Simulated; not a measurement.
Single-point calculation, with input and output: Zn3Cd2S5

The run: single-point calculation of Zn3Cd2S5 (I-4m2, 10 atoms in the cell). Method and program: DFT, PBE, plane waves, PAW, no spin polarisation.

The structure was made by a generator, so it may or may not be a known phase.

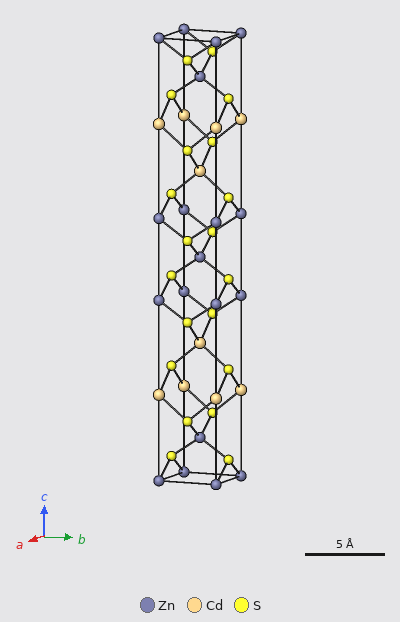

**Figure 1.** The structure as given in the input (ball-and-stick view of the cell 2 times as large as that of the calculation, set on its symmetry axes, seen slightly off an axis). An atom can appear more than once, as a periodic image.

**Input file**
```yaml
crystal:
  lattice:
    - [-1.9811098768, 1.9811098768, 14.2405016992]
    - [1.9811098768, -1.9811098768, 14.2405016992]
    - [1.9811098768, 1.9811098768, -14.2405016992]
  atoms:
    - { symbol: Zn, position: [0.5923369399, 0.5923369399, 0.0] }
    - { symbol: Zn, position: [0.0, 0.0, 0.0] }
    - { symbol: Zn, position: [0.4076630601, 0.4076630601, 0.0] }
    - { symbol: Cd, position: [0.8057841213, 0.8057841213, 0.0] }
    - { symbol: Cd, position: [0.1942158787, 0.1942158787, 0.0] }
    - { symbol: S, position: [0.25, 0.75, 0.5] }
    - { symbol: S, position: [0.6381468443, 0.1381468443, 0.5] }
    - { symbol: S, position: [0.0461450269, 0.5461450269, 0.5] }
    - { symbol: S, position: [0.4538549731, 0.9538549731, 0.5] }
    - { symbol: S, position: [0.8618531557, 0.3618531557, 0.5] }
basis:
  ecutwfc: 420
kpoints:
  mp_grid: { grid: [10, 10, 10] }
hamiltonian:
  xc: pbe
scf:
  occupations: { method: gaussian, width: 0.1 }
  mixing: { algorithm: broyden, beta: 0.7, ndim: 2 }
  initial_density: { chi_scale: 0.3 }
output:
  forces: true
  eigenvalues: true
  stress: true
```

Launched with:
```bash
dft run input.yaml --threads 4 --pin off --max-ram 8192MiB --backend cpu --events-out ev --progress --plain --runs-dir out
```

**What the program printed**
```
basis.fft_grid_basis auto: the FFT boxes are laid along the combinations [[1, 0, 1], [0, 1, 1], [0, 0, 1]] of the cell's own vectors, 3.962, 3.962 and 14.513 Å long. The dense box has 27×27×100 points. Along the cell's own vectors, as sized, it would have 100×100×100, 13.72 times as many. Of the 8 symmetry operations that the crystal satisfies within crystal.symmetry.tolerance (time reversal apart; of a slab, those that keep its plane) the dense box along the cell's own vectors carries 8, and the one as laid loses 6 of those. basis.fft_grid_basis: typed keeps the cell's own vectors: state it where this run's energies or levels are differenced outside the engine with another run's, or held beside a run that keeps those vectors.
Engine: dft, x86_64-unknown-linux-gnu
Pseudopotentials: kind: paw
Pseudopotential: Zn, paw, valence charge 12, recommended cutoff 420 eV (normal), Zn.paw
Pseudopotential: Cd, paw, valence charge 20, recommended cutoff 420 eV (normal), Cd.paw
Pseudopotential: S, paw, valence charge 6, recommended cutoff 420 eV (normal), S.paw
Functional definition: PBE
  parameter kappa = 0.804
  parameter beta = 0.06672455060314922
  exchange = pbe_x(kappa = kappa, mu = beta*pi^2/3)
  correlation = pbe_c(beta = beta)
Crystal: 10 atoms, lattice volume = 223.564 Å³
Basis set: ecut = 420 eV, 4411 PW (Γ), FFT grids on a1+a3, a2+a3, a3, exchange–correlation on 54×54×200 points (8 copies of the dense FFT grid, shifted against one another)
Bands: 64, of which v1, the nominal top of the filled ones, is band 53 counted from 1 (52 counted from 0)
Symmetry: 8 space group operations
Space group: I-4m2 (ITA 119), of the structure as read, at distance tolerance 6.1e-5 Å
k-points: 102 of 1000 (time reversal used)
Non-local potential: Zn, projectors of the file, l = 0: 2, l = 1: 2, l = 2: 3, l = 3: 1
Non-local potential: Cd, projectors of the file, l = 0: 3, l = 1: 2, l = 2: 2, l = 3: 1
Non-local potential: S, projectors of the file, l = 0: 2, l = 1: 2, l = 2: 2
PAW form: soft (Blöchl's): semilocal exchange-correlation on the pseudo side does not see the compensation charge
PAW one-centre angular grid: Zn, 590 points (default); XC on 64 Gauss nodes
PAW one-centre angular grid: Cd, 590 points (default); XC on 64 Gauss nodes
PAW one-centre angular grid: S, 110 points (default); XC on 64 Gauss nodes
Initial density: superposition of atomic densities (chi_scale 0.3, normalization cell, long waves kept whole (reshape's long-wave potential 2.27 eV rms))
Initial wavefunctions: pseudopotential atomic-orbital guess
Functional: x = pbe(κ = 0.804, μ = 0.2195149727645171), c = pbe(β = 0.06672455060314922)
SCF iter   1: F=—  HF=-30999.351703 eV  |F-HF|=—  |Δ(HF+E_count)|=         —  Δρ=1.10e-1  dr2=1.29e2  ethr=3.10e-3  ⟨swp⟩=7.9  Hψ=28216  notcnv=0  defer=19
preconditioner: auto → LDOS  [metal: Δε(μ)=0.007 eV  Ē_g=11.994 eV  σ=0.100 eV  W_gap=0.04  n_scr=54 (ndim 2)  ℏωp=23.6 eV  f_vac=0.020  D(μ)=7.13/eV (n_scr^D=54)  β=0.7 kept]
SCF iter   2: F=—  HF=-30987.473379 eV  |F-HF|=—  |Δ(HF+E_count)|=    1.19e1  Δρ=6.31e-2  dr2=1.71e1  ethr=3.10e-3  ⟨swp⟩=4.0  Hψ=19225  notcnv=0  defer=353  κ⁻¹=1.0e0(r=1)
SCF iter   3: F=—  HF=-30986.758944 eV  |F-HF|=—  |Δ(HF+E_count)|=   7.14e-1  Δρ=5.21e-2  dr2=1.05e1  ethr=3.10e-3  ⟨swp⟩=3.1  Hψ=16877  notcnv=0  defer=561  κ⁻¹=1.5e-1(r=2)
SCF iter   4: F=—  HF=-30984.243384 eV  |F-HF|=—  |Δ(HF+E_count)|=    2.52e0  Δρ=1.87e-2  dr2=2.43e0  ethr=3.10e-3  ⟨swp⟩=3.2  Hψ=14048  notcnv=0  defer=483  κ⁻¹=1.2e-1(r=2)
SCF iter   5: F=—  HF=-30984.352581 eV  |F-HF|=—  |Δ(HF+E_count)|=   1.09e-1  Δρ=2.46e-2  dr2=2.01e0  ethr=2.29e-3  ⟨swp⟩=4.3  Hψ=13018  notcnv=0  defer=313  κ⁻¹=7.2e-1(r=2)
automatic band count: iteration 5 solves 62 bands in place of 64: the levels show a gap, and the empty bands left out lie too high to hold charge; the band table lists the bands solved (type scf.n_extra_bands for more)
SCF iter   6: F=—  HF=-30983.768864 eV  |F-HF|=—  |Δ(HF+E_count)|=   5.84e-1  Δρ=7.51e-3  dr2=2.29e-1  ethr=1.90e-3  ⟨swp⟩=3.3  Hψ=11467  notcnv=0  defer=294  κ⁻¹=6.3e-2(r=2)
SCF iter   7: F=—  HF=-30983.707901 eV  |F-HF|=—  |Δ(HF+E_count)|=   6.10e-2  Δρ=2.84e-3  dr2=2.21e-2  ethr=2.16e-4  ⟨swp⟩=3.0  Hψ=11337  notcnv=0  defer=252  κ⁻¹=1.3e-1(r=2)
automatic band count: iteration 7 solves 61 bands in place of 62: the levels show a gap, and the empty bands left out lie too high to hold charge; the band table lists the bands solved (type scf.n_extra_bands for more)
SCF iter   8: F=—  HF=-30983.704791 eV  |F-HF|=—  |Δ(HF+E_count)|=   3.11e-3  Δρ=1.23e-3  dr2=4.62e-3  ethr=2.08e-5  ⟨swp⟩=2.0  Hψ=10165  notcnv=0  defer=252  κ⁻¹=5.4e-2(r=2)
SCF iter   9: F=—  HF=-30983.703487 eV  |F-HF|=—  |Δ(HF+E_count)|=   1.30e-3  Δρ=4.21e-4  dr2=7.28e-4  ethr=4.36e-6  ⟨swp⟩=2.0  Hψ=10050  notcnv=0  defer=252  κ⁻¹=6.2e-2(r=2)
SCF iter  10: F=—  HF=-30983.703478 eV  |F-HF|=—  |Δ(HF+E_count)|=   8.95e-6  Δρ=1.92e-4  dr2=3.25e-4  ethr=6.87e-7  ⟨swp⟩=2.0  Hψ=10228  notcnv=0  defer=249  κ⁻¹=1.4e-1(r=2)
SCF iter  11: F=—  HF=-30983.703442 eV  |F-HF|=—  |Δ(HF+E_count)|=   3.57e-5  Δρ=1.03e-4  dr2=4.25e-5  ethr=3.07e-7  ⟨swp⟩=2.4  Hψ=9750  notcnv=0  defer=249  κ⁻¹=5.2e-2(r=2)
SCF iter  12: F=—  HF=-30983.703657 eV  |F-HF|=—  |Δ(HF+E_count)|=   2.15e-4  Δρ=5.98e-5  dr2=6.37e-6  ethr=4.01e-8  ⟨swp⟩=2.0  Hψ=9306  notcnv=0  defer=249  κ⁻¹=4.4e-2(r=2)
SCF iter  13: F=—  HF=-30983.703657 eV  |F-HF|=—  |Δ(HF+E_count)|=   4.82e-7  Δρ=3.80e-5  dr2=2.45e-6  ethr=6.01e-9  ⟨swp⟩=2.0  Hψ=9843  notcnv=0  defer=249  κ⁻¹=1.2e-1(r=2)
SCF iter  14: F=—  HF=-30983.703657 eV  |F-HF|=—  |Δ(HF+E_count)|=   1.49e-7  Δρ=8.85e-6  dr2=3.60e-7  ethr=2.31e-9  ⟨swp⟩=2.0  Hψ=9047  notcnv=0  defer=249  κ⁻¹=4.6e-2(r=2)
SCF iter  15: F=—  HF=-30983.703657 eV  |F-HF|=—  |Δ(HF+E_count)|=   1.36e-7  Δρ=5.94e-6  dr2=4.38e-7  ethr=9.43e-11  ⟨swp⟩=12.9  Hψ=30371  notcnv=0  κ⁻¹=3.6e-1(r=2)
SCF iter  16: F=-30983.703657 eV  HF=-30983.703657 eV  |F-HF|=5.69e-8  |Δ(HF+E_count)|=   2.54e-8  Δρ=3.01e-6  dr2=8.04e-8  ethr=9.43e-11  ⟨swp⟩=3.5  Hψ=23489  notcnv=0
SCF 1 converged in 16 iterations: F = -30983.703657 eV  dr2 = 8.04e-8
  greatest PAW one-centre occupation: 1.000 electrons in one spin orbital (limit 2), on the Cd atom at site 4 (counted from 0), in its partial waves of l = 0
```

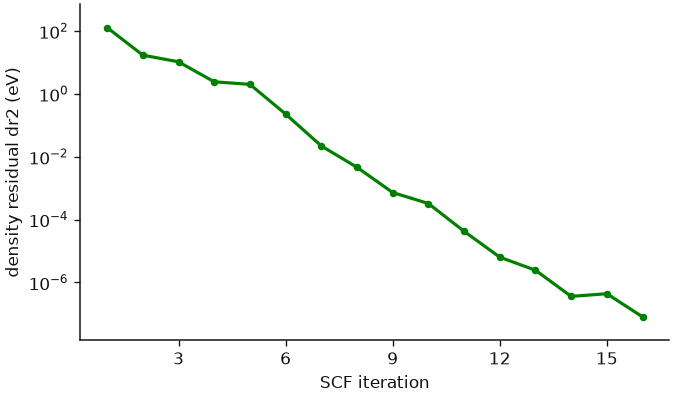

**Figure 2.** Convergence of the self-consistent field: density residual dr2 against the SCF iteration. The residual falls almost steadily, with no more than small rises.

```
SCF converged after 16 iterations
Stability not checked: this state was not tested for a lower state beside it, because the mixer in use, unlike msr1, does not test its closes by its own steps (another_mixer; see scf.mixing.algorithm and scf.lower_state_search)
Free energy (F): -30983.703657 eV
Harris-Foulkes:  -30983.703657 eV  (|F-HF|=5.69e-8)
Internal energy: -30983.703657 eV  (E = F + TS)
E sigma→0 (E₀):  -30983.703657 eV
Fermi energy:    6.706998 eV
--- Per-component energies (eV) ---
  E_band       = -1031.722982
  E_kinetic    = 1934.890369
  E_local      = -14638.058268  (includes V_loc(G=0)·N_el)
  E_nonlocal   = 2053.781714
  E_hartree    = 6476.174651
  E_xc         = -1248.871172
  E_vxc        = -1034.042370  (∫ρ·V_xc dr)
  E_paw        = -16654.790227  (= ΣΔE_a)
  E_vpaw       = -2300.642847  (= ΣTr[D̂ρ^β])
  E_aug_tail   = -0.001074  (compensation charges beyond the density's cutoff)
  E_ewald      = -8906.829649
  E_smearing   = -0.000000  (= −TS)
  E_closure    = 0.000000  (closes the sum)
  Σ components = -30983.703657   (vs F -30983.703657, Δ=0.00e0)
--- Forces (eV/Å), atoms counted from 1 ---
  atom   1  Zn     0.00000000     0.00000000    -0.00780258
  atom   2  Zn    -0.00000000     0.00000000     0.00000000
  atom   3  Zn     0.00000000    -0.00000000     0.00780258
  atom   4  Cd     0.00000000     0.00000000     0.00216078
  atom   5  Cd     0.00000000     0.00000000    -0.00216078
  atom   6  S     -0.00000000     0.00000000     0.00000000
  atom   7  S     -0.00000000     0.00000000     0.00315746
  atom   8  S     -0.00000000     0.00000000     0.00157626
  atom   9  S      0.00000000     0.00000000    -0.00157626
  atom  10  S      0.00000000     0.00000000    -0.00315746
  max |Σ_I F_I| component: 5.20e-17 eV/Å
--- Stress (GPa, compression-positive) ---
        0.020872       0.000000       0.000000
        0.000000       0.020872       0.000000
        0.000000       0.000000       0.002417
  P = ⅓ Tr σ = 0.0147 GPa (0.147 kbar)
--- Band table (eV; the first three rows and the last of 102) ---
  k-point 0: bands = ["-95.3739", "-95.3739", "-56.4603", "-56.4603", "-56.4539", "-56.4539", "-56.4241", "-56.4238", "-6.7673", "-6.4404", "-6.2490", "-5.9228", "-5.7839", "-1.7239", "-1.6625", "-1.6625", "-1.5110", "-1.5110", "-1.4602", "-1.4221", "-1.3336", "-1.2758", "-1.2503", "-0.2156", "-0.2090", "-0.1912", "-0.1912", "-0.0934", "-0.0934", "0.0155", "0.0242", "0.0242", "0.0698", "0.2254", "0.2283", "0.2535", "0.2867", "0.3014", "2.0417", "2.1328", "3.9040", "3.9040", "3.9856", "3.9919", "4.2985", "4.2985", "5.1968", "5.1968", "5.2085", "5.2085", "5.8605", "5.9792", "5.9792", "7.4268", "9.3438", "9.4460", "9.6767", "9.7861", "10.0120", "10.4335", "11.0925"]
  k-point 1: bands = ["-95.3739", "-95.3739", "-56.4604", "-56.4604", "-56.4540", "-56.4540", "-56.4240", "-56.4238", "-6.6840", "-6.3799", "-6.2017", "-5.9086", "-5.7813", "-1.6960", "-1.6523", "-1.6479", "-1.5381", "-1.5182", "-1.4135", "-1.3722", "-1.2987", "-1.2683", "-1.2652", "-0.1973", "-0.1892", "-0.1714", "-0.1649", "-0.0984", "-0.0898", "-0.0076", "0.0357", "0.0658", "0.1038", "0.2182", "0.2368", "0.2471", "0.2750", "0.3438", "1.9930", "2.0540", "3.5013", "3.5257", "3.7436", "3.8150", "4.2193", "4.2692", "4.9079", "4.9370", "5.1855", "5.3106", "5.4610", "5.6954", "5.7863", "8.2424", "9.6105", "9.6827", "10.0643", "10.2447", "10.3996", "10.7609", "11.4954"]
  k-point 2: bands = ["-95.3739", "-95.3739", "-56.4605", "-56.4605", "-56.4541", "-56.4541", "-56.4240", "-56.4238", "-6.4560", "-6.2185", "-6.0794", "-5.8717", "-5.7765", "-1.6444", "-1.6100", "-1.6069", "-1.5437", "-1.4678", "-1.3534", "-1.3351", "-1.3020", "-1.3010", "-1.1160", "-0.1915", "-0.1408", "-0.1078", "-0.0902", "-0.0808", "-0.0607", "-0.0285", "0.0979", "0.1387", "0.1687", "0.1941", "0.2266", "0.2343", "0.2736", "0.4394", "1.8339", "1.8876", "2.8329", "2.8405", "3.3826", "3.4719", "3.9821", "4.1456", "4.1934", "4.4158", "4.4246", "5.0829", "5.1846", "5.4683", "5.4846", "9.2753", "10.0600", "10.2114", "11.0527", "11.1596", "11.2043", "11.2361", "11.4590"]
  k-point 101: bands = ["-95.3739", "-95.3739", "-56.4603", "-56.4603", "-56.4539", "-56.4539", "-56.4241", "-56.4238", "-6.7570", "-6.4970", "-6.0957", "-6.0660", "-5.7478", "-1.7243", "-1.6625", "-1.6625", "-1.5110", "-1.5110", "-1.4604", "-1.4218", "-1.3338", "-1.2758", "-1.2503", "-0.2179", "-0.2085", "-0.1905", "-0.1905", "-0.0948", "-0.0948", "0.0006", "0.0250", "0.0250", "0.0824", "0.2241", "0.2283", "0.2535", "0.2867", "0.3311", "1.6973", "2.9459", "2.9467", "3.8649", "3.8649", "4.4770", "4.4770", "4.7686", "4.7686", "5.0473", "5.1616", "5.6434", "5.6434", "5.8314", "5.8314", "8.1069", "8.4312", "9.4443", "9.7886", "10.1312", "10.1428", "10.3715", "10.7147"]
```

**Key numbers**

```csv
quantity,value
outcome,converged
space group (tolerance 0.01 Å),I-4m2 (119)
electrons treated,106
free energy,−30983.7037 eV
Fermi energy,6.707 eV
gap on the k-point mesh,1.45 eV
pressure,0.01 GPa
largest force (length of the vector),0.008 eV/Å
hardware,"4 threads of Intel Xeon @ 2.50GHz (Skylake/Cascade Lake), 189 GiB of memory available, shared host"
wall time,86 s (CPU time 5.6 min)
peak memory,1.3 GiB
```

Settings chosen away from the usual ones: scf.mixing.algorithm set to broyden; scf.mixing.beta set to 0.7; scf.mixing.ndim set to 2; scf.occupations.width set to 0.1 (from 0.02); scf.initial_density.chi_scale set to 0.3.
